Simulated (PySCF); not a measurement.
CH2ClNSn: property calculation

CH2ClNSn, SMILES N#[C][SnH2][Cl], computed with CCSD/def2-SVP, RHF, core potentials def2-svp (PySCF 2.14.0).

The geometry comes from this level: PBE0-D4/def2-TZVP.

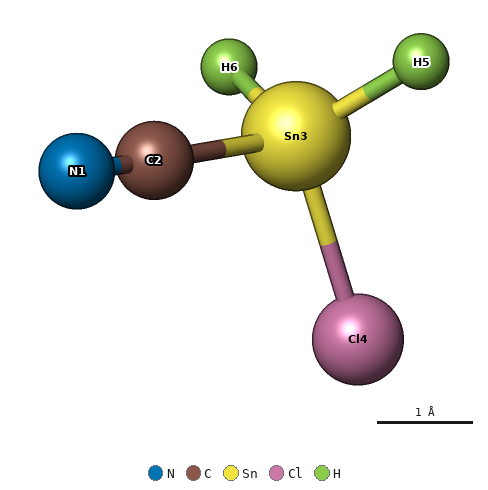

**Figure 1.** The input geometry (ball-and-stick view, seen at a tilt; atoms are numbered from 1 in the order of the input). Sticks mark near contacts.

Input (input.py)
```python
from pyscf import gto, scf, cc

mol = gto.M(
    atom=[
    ('N', (1.805200, -1.621100, 1.077500)),
    ('C', (1.044600, -0.886000, 0.621300)),
    ('Sn', (-0.317700, 0.495000, -0.198800)),
    ('Cl', (-1.934000, -0.791900, -1.235400)),
    ('H', (0.487900, 1.396200, -1.382100)),
    ('H', (-1.044000, 1.343700, 1.071400)),
],
    charge=0,
    ecp={'Sn': 'def2-svp'},
    basis='def2-svp',
    verbose=4,
    max_memory=1860,
)

mf = scf.RHF(mol)
mf.conv_tol = 1e-08
mf.kernel()

mycc = cc.CCSD(mf)
mycc.kernel()
e_tot = mycc.e_tot
print(f'total energy: {e_tot:.8f} hartree')
mf.analyze()
quad = mf.quad_moment()
dm_corr = mycc.make_rdm1(ao_repr=True)
dip_corr = mf.dip_moment(mol, dm_corr)
```

Hardware: 1 thread of Arm Neoverse V2, 24 GiB of memory available, shared host.

Launched with:
```bash
OMP_NUM_THREADS=1 python input.py
```

Output
```
PySCF version 2.14.0

[INPUT] num. atoms = 6
[INPUT] num. electrons = 54
[INPUT] charge = 0
[INPUT] spin (= nelec alpha-beta = 2S) = 0
[INPUT] symmetry False subgroup None
[INPUT] Mole.unit = angstrom
[INPUT] Symbol           X                Y                Z      unit          X                Y                Z       unit  Magmom
[INPUT]  1 N      1.805200000000  -1.621100000000   1.077500000000 AA    3.411333600065  -3.063435020532   2.036179899219 Bohr   0.0
[INPUT]  2 C      1.044600000000  -0.886000000000   0.621300000000 AA    1.974007909721  -1.674297346365   1.174086841192 Bohr   0.0
[INPUT]  3 Sn    -0.317700000000   0.495000000000  -0.198800000000 AA   -0.600365989774   0.935414431660  -0.375677553564 Bohr   0.0
[INPUT]  4 Cl    -1.934000000000  -0.791900000000  -1.235400000000 AA   -3.654730324909  -1.496474118043  -2.334567654288 Bohr   0.0
[INPUT]  5 H      0.487900000000   1.396200000000  -1.382100000000 AA    0.921997376175   2.638435615118  -2.611790476761 Bohr   0.0
[INPUT]  6 H     -1.044000000000   1.343700000000   1.071400000000 AA   -1.972874074046   2.539224993578   2.024652569859 Bohr   0.0

nuclear repulsion = 215.855613357301
number of shells = 36
number of NR pGTOs = 159
number of NR cGTOs = 82
basis = def2-svp
ecp = {'Sn': 'def2-svp'}

******** <class 'pyscf.scf.hf.RHF'> ********
method = RHF
initial guess = minao
damping factor = 0
level_shift factor = 0
DIIS = <class 'pyscf.scf.diis.CDIIS'>
diis_start_cycle = 1
diis_space = 8
diis_damp = 0
SCF conv_tol = 1e-08
SCF conv_tol_grad = None
SCF max_cycles = 50
direct_scf = True
direct_scf_tol = 1e-13
Set gradient conv threshold to 0.0001
Initial guess from minao.
init E= -742.709002290308
  HOMO = -0.682901627555874  LUMO = -0.499436804794193  gap/eV = 4.99233
cycle= 1 E= -765.401838608885  delta_E= -22.7  |g|= 1.74  |ddm|=  6.6
  HOMO = -0.325870884766097  LUMO = 0.115783819660953  gap/eV = 12.01804
cycle= 2 E= -765.955865434064  delta_E= -0.554  |g|= 0.931  |ddm|= 3.74
  HOMO = -0.442828209614182  LUMO = 0.0675303025276215  gap/eV = 13.88756
cycle= 3 E= -766.116143649412  delta_E= -0.16  |g|= 0.223  |ddm|= 0.856
  HOMO = -0.452753486357856  LUMO = 0.065428277608562  gap/eV = 14.10044
cycle= 4 E= -766.126316968402  delta_E= -0.0102  |g|= 0.0845  |ddm|= 0.246
  HOMO = -0.457251963215737  LUMO = 0.0638093425123133  gap/eV = 14.17880
cycle= 5 E= -766.128308867677  delta_E= -0.00199  |g|= 0.0156  |ddm|= 0.0826
  HOMO = -0.455697386926268  LUMO = 0.0647523375476587  gap/eV = 14.16216
cycle= 6 E= -766.128422801233  delta_E= -0.000114  |g|= 0.00297  |ddm|= 0.0358
  HOMO = -0.45616250881935  LUMO = 0.0647480803217254  gap/eV = 14.17470
cycle= 7 E= -766.128426348468  delta_E= -3.55e-06  |g|= 0.00105  |ddm|= 0.00519
  HOMO = -0.456040156180472  LUMO = 0.0647088194632965  gap/eV = 14.17030
cycle= 8 E= -766.128426889247  delta_E= -5.41e-07  |g|= 0.000249  |ddm|= 0.00232
  HOMO = -0.456047912561725  LUMO = 0.0647155969761093  gap/eV = 14.17070
cycle= 9 E= -766.128426938011  delta_E= -4.88e-08  |g|= 0.000101  |ddm|= 0.000495
  HOMO = -0.45604168012742  LUMO = 0.0647137915459971  gap/eV = 14.17048
cycle= 10 E= -766.128426952876  delta_E= -1.49e-08  |g|= 5.42e-05  |ddm|= 0.000224
  HOMO = -0.45604205015698  LUMO = 0.0647108927217091  gap/eV = 14.17041
cycle= 11 E= -766.128426958198  delta_E= -5.32e-09  |g|= 1.79e-05  |ddm|= 0.000169
  HOMO = -0.456042202989874  LUMO = 0.064711174680647  gap/eV = 14.17042
Extra cycle  E= -766.128426958482  delta_E= -2.84e-10  |g|= 1.09e-05  |ddm|= 2.76e-05
converged SCF energy = -766.128426958482

******** <class 'pyscf.cc.ccsd.CCSD'> ********
CC2 = 0
CCSD nocc = 27, nmo = 82
max_cycle = 50
direct = 0
conv_tol = 1e-07
conv_tol_normt = 1e-05
diis_space = 6
diis_start_cycle = 0
diis_start_energy_diff = 1e+09
Init t2, MP2 energy = -766.678108542548  E_corr(MP2) -0.549681584066127
Init E_corr(CCSD) = -0.549681584144872
cycle = 1  E_corr(CCSD) = -0.556595577213401  dE = -0.00691399307  norm(t1,t2) = 0.0660833
cycle = 2  E_corr(CCSD) = -0.574630228482674  dE = -0.0180346513  norm(t1,t2) = 0.0230288
cycle = 3  E_corr(CCSD) = -0.576038908607334  dE = -0.00140868012  norm(t1,t2) = 0.00961877
cycle = 4  E_corr(CCSD) = -0.578502013145946  dE = -0.00246310454  norm(t1,t2) = 0.00437461
cycle = 5  E_corr(CCSD) = -0.578618095783455  dE = -0.000116082638  norm(t1,t2) = 0.00113492
cycle = 6  E_corr(CCSD) = -0.578493866515757  dE = 0.000124229268  norm(t1,t2) = 0.000378861
cycle = 7  E_corr(CCSD) = -0.578506918417053  dE = -1.30519013e-05  norm(t1,t2) = 0.000101893
cycle = 8  E_corr(CCSD) = -0.578515395826089  dE = -8.47740904e-06  norm(t1,t2) = 3.32467e-05
cycle = 9  E_corr(CCSD) = -0.578515126929767  dE = 2.68896322e-07  norm(t1,t2) = 1.46858e-05
cycle = 10  E_corr(CCSD) = -0.578515561263873  dE = -4.34334107e-07  norm(t1,t2) = 4.34543e-06
cycle = 11  E_corr(CCSD) = -0.578515508980496  dE = 5.22833774e-08  norm(t1,t2) = 1.54158e-06
CCSD converged
E(CCSD) = -766.7069424674621  E_corr = -0.5785155089804961
total energy: -766.70694247 hartree
**** SCF Summaries ****
Total Energy =                        -766.128426958481668
Nuclear Repulsion Energy =             215.855613357301308
One-electron Energy =                -1566.458004530028347
Two-electron Energy =                  584.473964214245370
Two-electron Coulomb Energy =          641.646733159621135
DFT Exchange-Correlation Energy =      -57.172768945375765
HOMO-LUMO gap [eV] =                    14.170421181011404
**** MO energy ****
MO #1   energy= -104.794312250083  occ= 2
MO #2   energy= -15.590875225797   occ= 2
MO #3   energy= -11.2703265326995  occ= 2
MO #4   energy= -10.5569894726316  occ= 2
MO #5   energy= -8.03153969924685  occ= 2
MO #6   energy= -8.02887258917425  occ= 2
MO #7   energy= -8.02885140332391  occ= 2
MO #8   energy= -5.94006547009893  occ= 2
MO #9   energy= -4.13198178249412  occ= 2
MO #10  energy= -4.1298700333302   occ= 2
MO #11  energy= -4.12693995668698  occ= 2
MO #12  energy= -1.40469432038519  occ= 2
MO #13  energy= -1.40082181349372  occ= 2
MO #14  energy= -1.39628670226842  occ= 2
MO #15  energy= -1.3923164537891   occ= 2
MO #16  energy= -1.39192448689439  occ= 2
MO #17  energy= -1.21364357572966  occ= 2
MO #18  energy= -1.08040181883489  occ= 2
MO #19  energy= -0.755981959491407 occ= 2
MO #20  energy= -0.612245219566915 occ= 2
MO #21  energy= -0.542882495523142 occ= 2
MO #22  energy= -0.529825049558172 occ= 2
MO #23  energy= -0.516764297066985 occ= 2
MO #24  energy= -0.48356047754617  occ= 2
MO #25  energy= -0.480783477257757 occ= 2
MO #26  energy= -0.466232184370252 occ= 2
MO #27  energy= -0.456042202989874 occ= 2
MO #28  energy= 0.064711174680647  occ= 0
MO #29  energy= 0.108661773492453  occ= 0
MO #30  energy= 0.119887454317115  occ= 0
MO #31  energy= 0.128447257351066  occ= 0
MO #32  energy= 0.207502409953727  occ= 0
MO #33  energy= 0.220676918850251  occ= 0
MO #34  energy= 0.248164132702608  occ= 0
MO #35  energy= 0.307051340005169  occ= 0
MO #36  energy= 0.315607048629187  occ= 0
MO #37  energy= 0.337432900771106  occ= 0
MO #38  energy= 0.487915603363033  occ= 0
MO #39  energy= 0.519756527857817  occ= 0
MO #40  energy= 0.554654298524412  occ= 0
MO #41  energy= 0.560206288543464  occ= 0
MO #42  energy= 0.582942253422938  occ= 0
MO #43  energy= 0.684297643826525  occ= 0
MO #44  energy= 0.761026898822733  occ= 0
MO #45  energy= 0.780353963743818  occ= 0
MO #46  energy= 0.804919722864759  occ= 0
MO #47  energy= 0.865275334390405  occ= 0
MO #48  energy= 0.91331559082083   occ= 0
MO #49  energy= 0.914424313778331  occ= 0
MO #50  energy= 0.962199183131831  occ= 0
MO #51  energy= 1.04495537773628   occ= 0
MO #52  energy= 1.04519596428542   occ= 0
MO #53  energy= 1.06749414903756   occ= 0
MO #54  energy= 1.06770298469944   occ= 0
MO #55  energy= 1.12112560325682   occ= 0
MO #56  energy= 1.12909650288018   occ= 0
MO #57  energy= 1.14254927333269   occ= 0
MO #58  energy= 1.22116456022273   occ= 0
MO #59  energy= 1.22202103162708   occ= 0
MO #60  energy= 1.23171806852984   occ= 0
MO #61  energy= 1.41775832323096   occ= 0
MO #62  energy= 1.52012184997712   occ= 0
MO #63  energy= 1.68067000064213   occ= 0
MO #64  energy= 1.73067100691958   occ= 0
MO #65  energy= 1.77561524421585   occ= 0
MO #66  energy= 1.82012840801274   occ= 0
MO #67  energy= 1.89487345464718   occ= 0
MO #68  energy= 1.89701669547839   occ= 0
MO #69  energy= 1.97788254851904   occ= 0
MO #70  energy= 2.00158913047857   occ= 0
MO #71  energy= 2.05825426281143   occ= 0
MO #72  energy= 2.17468485107274   occ= 0
MO #73  energy= 2.59536399024581   occ= 0
MO #74  energy= 2.59554462604594   occ= 0
MO #75  energy= 2.86763506056158   occ= 0
MO #76  energy= 3.21663253725563   occ= 0
MO #77  energy= 3.21850773594404   occ= 0
MO #78  energy= 3.69342578383906   occ= 0
MO #79  energy= 15.3329977756675   occ= 0
MO #80  energy= 15.4880612068835   occ= 0
MO #81  energy= 16.1048667756187   occ= 0
MO #82  energy= 52.5323514927728   occ= 0
 ** Mulliken pop on meta-lowdin orthogonal AOs  **
 ** Mulliken pop  **
pop of  0 N 1s            1.99996
pop of  0 N 2s            1.54994
pop of  0 N 3s            0.01990
pop of  0 N 2px           1.24669
pop of  0 N 2py           1.22957
pop of  0 N 2pz           1.11661
pop of  0 N 3px           0.00293
pop of  0 N 3py           0.00279
pop of  0 N 3pz           0.00241
pop of  0 N 3dxy          0.00490
pop of  0 N 3dyz          0.00272
pop of  0 N 3dz^2         0.00200
pop of  0 N 3dxz          0.00283
pop of  0 N 3dx2-y2       0.00302
pop of  1 C 1s            1.99995
pop of  1 C 2s            1.30072
pop of  1 C 3s            0.03405
pop of  1 C 2px           1.11604
pop of  1 C 2py           1.11371
pop of  1 C 2pz           1.02138
pop of  1 C 3px           0.02615
pop of  1 C 3py           0.02290
pop of  1 C 3pz           0.01850
pop of  1 C 3dxy          0.00392
pop of  1 C 3dyz          0.00257
pop of  1 C 3dz^2         0.00283
pop of  1 C 3dxz          0.00265
pop of  1 C 3dx2-y2       0.00458
pop of  2 Sn 4s           1.79140
pop of  2 Sn 5s           1.04886
pop of  2 Sn 6s           0.07552
pop of  2 Sn 7s           0.14145
pop of  2 Sn 4px          0.02751
pop of  2 Sn 4py          0.39577
pop of  2 Sn 4pz          0.39621
pop of  2 Sn 5px          1.83498
pop of  2 Sn 5py          1.60611
pop of  2 Sn 5pz          1.60587
pop of  2 Sn 6px          0.15861
pop of  2 Sn 6py          0.11084
pop of  2 Sn 6pz          0.13303
pop of  2 Sn 7px          0.11129
pop of  2 Sn 7py          0.02762
pop of  2 Sn 7pz          0.02784
pop of  2 Sn 4dxy         1.80531
pop of  2 Sn 4dyz         1.77906
pop of  2 Sn 4dz^2        1.80290
pop of  2 Sn 4dxz         1.78191
pop of  2 Sn 4dx2-y2      1.99896
pop of  2 Sn 5dxy         0.12577
pop of  2 Sn 5dyz         0.17744
pop of  2 Sn 5dz^2        0.13190
pop of  2 Sn 5dxz         0.18234
pop of  2 Sn 5dx2-y2      0.00594
pop of  3 Cl 1s           2.00000
pop of  3 Cl 2s           1.99996
pop of  3 Cl 3s           1.97221
pop of  3 Cl 4s           0.01180
pop of  3 Cl 2px          1.99999
pop of  3 Cl 2py          1.99999
pop of  3 Cl 2pz          1.99999
pop of  3 Cl 3px          1.86313
pop of  3 Cl 3py          1.90664
pop of  3 Cl 3pz          1.93234
pop of  3 Cl 4px          0.00744
pop of  3 Cl 4py          0.00652
pop of  3 Cl 4pz          0.00552
pop of  3 Cl 3dxy         0.00819
pop of  3 Cl 3dyz         0.00418
pop of  3 Cl 3dz^2        0.00354
pop of  3 Cl 3dxz         0.00516
pop of  3 Cl 3dx2-y2      0.00481
pop of  4 H 1s            1.50171
pop of  4 H 2s            0.01587
pop of  4 H 2px           0.01437
pop of  4 H 2py           0.01636
pop of  4 H 2pz           0.01519
pop of  5 H 1s            1.50126
pop of  5 H 2s            0.01572
pop of  5 H 2px           0.01373
pop of  5 H 2py           0.01599
pop of  5 H 2pz           0.01776
 ** Mulliken atomic charges  **
charge of    0N =     -0.18628
charge of    1C =     -0.66995
charge of    2Sn =      2.71559
charge of    3Cl =     -0.73140
charge of    4H =     -0.56351
charge of    5H =     -0.56445
Dipole moment(X, Y, Z, Debye): -1.02880,  4.01502, -0.55089
Traceless quadrupole moment (Debye*A):

cycle = 1  norm(lambda1,lambda2) = 0.0171457
cycle = 2  norm(lambda1,lambda2) = 0.0032511
cycle = 3  norm(lambda1,lambda2) = 0.00139161
cycle = 4  norm(lambda1,lambda2) = 0.000446459
cycle = 5  norm(lambda1,lambda2) = 0.00013764
cycle = 6  norm(lambda1,lambda2) = 3.47321e-05
cycle = 7  norm(lambda1,lambda2) = 1.42316e-05
cycle = 8  norm(lambda1,lambda2) = 3.8485e-06
```

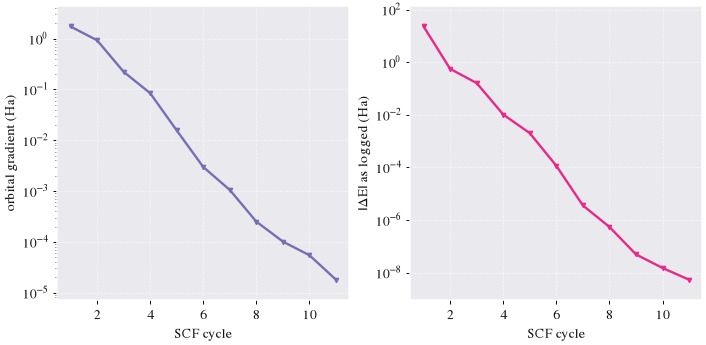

**Figure 2.** Convergence of the self-consistent field: orbital gradient and size of the energy change against the SCF cycle. The residual falls at every step.

```
Dipole moment(X, Y, Z, Debye): -1.03372,  3.56976, -0.56404
```

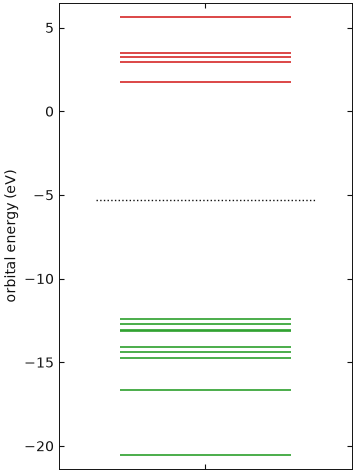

**Figure 3.** Orbital energies near the frontier (SCF reference); the dotted line parts filled from empty levels, and levels within 0.02 eV of each other stand side by side. Highest filled −12.41 eV, lowest empty 1.76 eV, 14.17 eV apart.

Key numbers

- outcome: converged
- total energy: −766.706942 hartree
- SCF energy: −766.128427 hartree
- correlation energy: −0.578516 hartree
- basis functions: 82
- T1 diagnostic: 0.008
- HOMO of the SCF reference: −12.41 eV
- LUMO of the SCF reference: 1.76 eV
- wall time: 1.8 min
- peak memory: 0.62 GiB
